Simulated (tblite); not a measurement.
**Saddle-point search, with input and output: C₅H₇FSi**

The run: saddle-point search of C₅H₇FSi, SMILES FC1([SiH3])C=CC=C1. Method and program: GFN2-xTB saddle search (eigenvector following) and harmonic vibrations, gas phase (tblite 0.8.0).

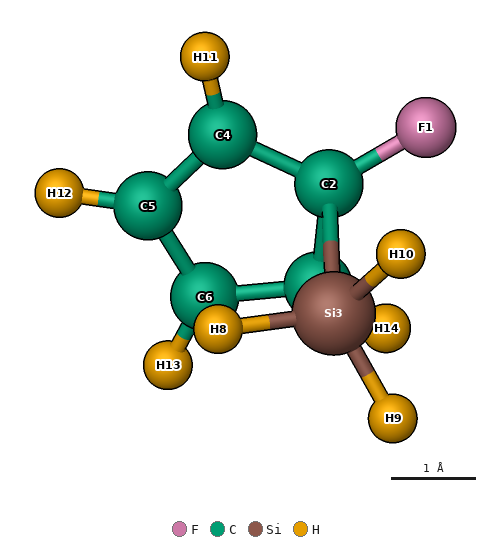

Figure 1. The starting structure (ball-and-stick view, seen at a tilt; atoms are numbered from 1 in the order of the input).

### Input
```
{"job": {"xc": "GFN2-xTB", "basis": "xTB", "kind": "saddle"}, "charge": 0, "multiplicity": 1}
F      1.233419     1.255690    -1.565449
C      0.351559     0.685895    -0.710275
Si     1.452780    -0.629075     0.484226
C     -0.497239     1.408497     0.152831
C     -1.530475     0.562043     0.516680
C     -1.387379    -0.661000    -0.134963
C     -0.232020    -0.624688    -0.920585
H      0.759914    -0.615455     1.759970
H      1.837041    -1.975877     0.052775
H      2.697603     0.148622     0.468856
H     -0.346410     2.425266     0.460019
H     -2.320370     0.810086     1.202005
H     -2.039832    -1.508614    -0.035131
H      0.021408    -1.281389    -1.730958
```

The first line tells a small driver script what to run in tblite; the rest is the geometry in Å.

Run as:
```bash
OMP_NUM_THREADS=1 python <driver script> task.json out
```

### What the program printed
```
step      E/eV     max force
  0    -562.74965   0.0588
  1    -562.75454   0.0658
  2    -562.75521   0.0293
  3    -562.75530   0.0041
lowest wavenumbers (cm-1): -261.6 185.3 197.5 256.5 352.8 398.1
```

### Trajectory as extended XYZ (Å, eV, eV/Å), 4 frames, from step=0 to step=3
```
14
Properties=species:S:1:pos:R:3:forces:R:3 step=0 energy=-562.74965
F     1.2334    1.2557   -1.5654    0.0100  -0.0070   0.0000
C     0.3516    0.6859   -0.7103   -0.0200   0.0180  -0.0210
Si    1.4528   -0.6291    0.4842   -0.0200  -0.0340  -0.0070
C    -0.4972    1.4085    0.1528    0.0080   0.0060  -0.0040
C    -1.5305    0.5620    0.5167   -0.0010  -0.0040   0.0010
C    -1.3874   -0.6610   -0.1350    0.0040   0.0040   0.0090
C    -0.2320   -0.6247   -0.9206    0.0240  -0.0040   0.0240
H     0.7599   -0.6155    1.7600   -0.0090   0.0030  -0.0020
H     1.8370   -1.9759    0.0528    0.0500  -0.0140   0.0000
H     2.6976    0.1486    0.4689   -0.0540   0.0210  -0.0100
H    -0.3464    2.4253    0.4600    0.0130  -0.0030   0.0130
H    -2.3204    0.8101    1.2020    0.0030   0.0050  -0.0020
H    -2.0398   -1.5086   -0.0351   -0.0060   0.0070  -0.0040
H     0.0214   -1.2814   -1.7310   -0.0030   0.0040   0.0040
14
Properties=species:S:1:pos:R:3:forces:R:3 step=1 energy=-562.75454
F     1.2403    1.2254   -1.5770   -0.0010  -0.0040   0.0030
C     0.3494    0.6728   -0.7202   -0.0060   0.0050  -0.0050
Si    1.4482   -0.6328    0.4835    0.0410  -0.0300   0.0060
C    -0.4832    1.4057    0.1474    0.0020  -0.0020  -0.0040
C    -1.5257    0.5712    0.5184    0.0020  -0.0010   0.0000
C    -1.3982   -0.6549   -0.1275    0.0030   0.0040   0.0000
C    -0.2405   -0.6371   -0.9133    0.0030   0.0000   0.0040
H     0.7291   -0.6803    1.7455    0.0180  -0.0020  -0.0280
H     1.9150   -1.9398    0.0016   -0.0080   0.0590   0.0210
H     2.6528    0.2102    0.5287   -0.0580  -0.0310   0.0000
H    -0.3177    2.4206    0.4536    0.0020  -0.0040   0.0010
H    -2.3099    0.8323    1.2056    0.0030   0.0010  -0.0020
H    -2.0600   -1.4946   -0.0227    0.0010   0.0040   0.0000
H     0.0003   -1.2988   -1.7235   -0.0020   0.0020   0.0030
14
Properties=species:S:1:pos:R:3:forces:R:3 step=2 energy=-562.75521
F     1.2428    1.2165   -1.5804   -0.0020  -0.0010   0.0010
C     0.3481    0.6700   -0.7242    0.0000   0.0010  -0.0010
Si    1.4463   -0.6347    0.4829    0.0180  -0.0130   0.0040
C    -0.4793    1.4056    0.1445    0.0000  -0.0010  -0.0020
C    -1.5239    0.5741    0.5188    0.0010   0.0000   0.0000
C    -1.4004   -0.6530   -0.1245    0.0010   0.0010  -0.0010
C    -0.2419   -0.6406   -0.9105    0.0000   0.0000   0.0000
H     0.7224   -0.7033    1.7401    0.0090  -0.0010  -0.0120
H     1.9367   -1.9250   -0.0140   -0.0070   0.0270   0.0090
H     2.6356    0.2252    0.5492   -0.0220  -0.0150   0.0000
H    -0.3102    2.4202    0.4494    0.0000  -0.0010  -0.0010
H    -2.3060    0.8392    1.2066    0.0010   0.0000  -0.0010
H    -2.0641   -1.4908   -0.0169    0.0010   0.0010   0.0010
H    -0.0058   -1.3035   -1.7211   -0.0010   0.0010   0.0010
14
Properties=species:S:1:pos:R:3:forces:R:3 step=3 energy=-562.75530
F     1.2436    1.2140   -1.5813    0.0000   0.0000   0.0000
C     0.3476    0.6695   -0.7254    0.0000   0.0000   0.0000
Si    1.4456   -0.6360    0.4827    0.0020  -0.0030   0.0000
C    -0.4784    1.4059    0.1432    0.0000   0.0000   0.0000
C    -1.5235    0.5753    0.5188    0.0000   0.0000   0.0000
C    -1.4009   -0.6523   -0.1232    0.0000   0.0000   0.0000
C    -0.2420   -0.6416   -0.9093    0.0000   0.0000   0.0000
H     0.7214   -0.7117    1.7386    0.0010   0.0000  -0.0010
H     1.9430   -1.9196   -0.0199    0.0000   0.0040   0.0010
H     2.6298    0.2285    0.5566   -0.0020  -0.0010   0.0000
H    -0.3089    2.4208    0.4469    0.0000   0.0000   0.0000
H    -2.3051    0.8416    1.2066    0.0000   0.0000   0.0000
H    -2.0647   -1.4898   -0.0143    0.0000   0.0000   0.0000
H    -0.0076   -1.3047   -1.7201    0.0000   0.0000   0.0000
```

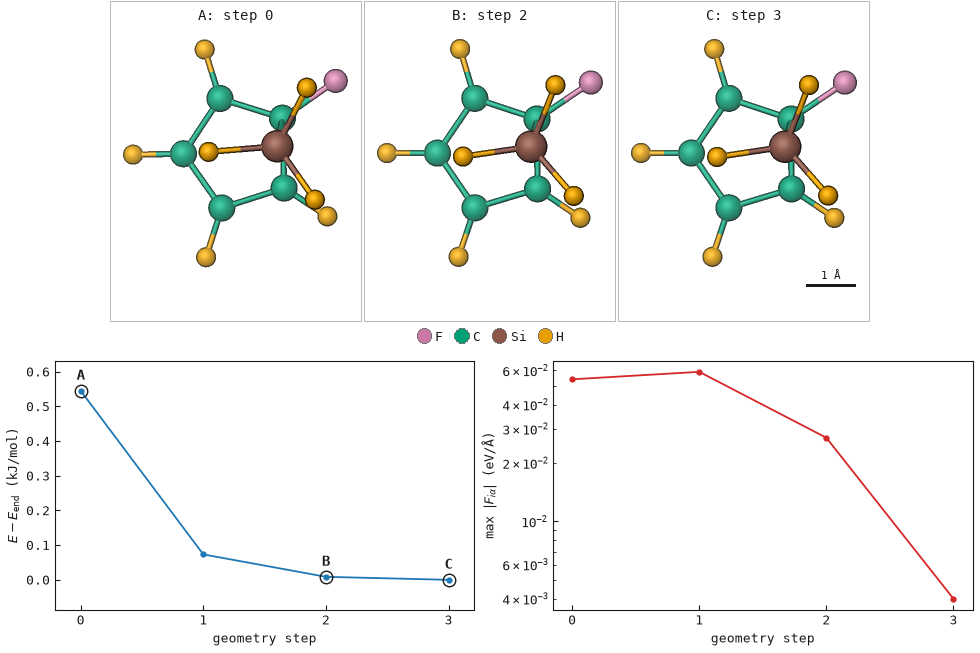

Figure 2. Frames of the saddle-point search (ball-and-stick view, seen at a tilt) above the curves, on which the letters mark them (steps are counted from 0).

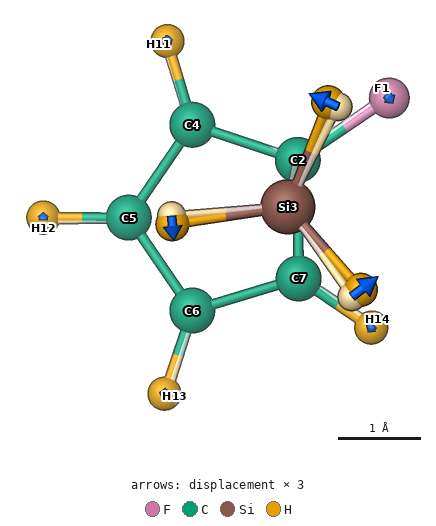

Figure 3. Start (faint) and end (solid) with the displacements as blue arrows, magnified 3 times (ball-and-stick view, seen at a tilt). The two geometries are laid on each other by the best rigid fit. Over 3 geometry steps the energy falls by 0.55 kJ/mol. The largest force component goes from 0.054 to 0.004 eV/Å. The largest moves after the best rigid fit, 0.14 Å, are those of H9 and H10. By element the largest moves are H 0.14 Å, F 0.05 Å, C 0.02 Å, Si 0.01 Å. (Atoms are counted from 1 in the order of the input.)

### Results in brief

- outcome: converged
- total energy: −562.7553 eV
- point group: C1
- hardware: 1 CPU thread, shared host
- wall time: 1.8 s
- peak memory: 0.19 GiB

Hardware: one thread of Arm Neoverse V1. The machine was shared with other jobs.
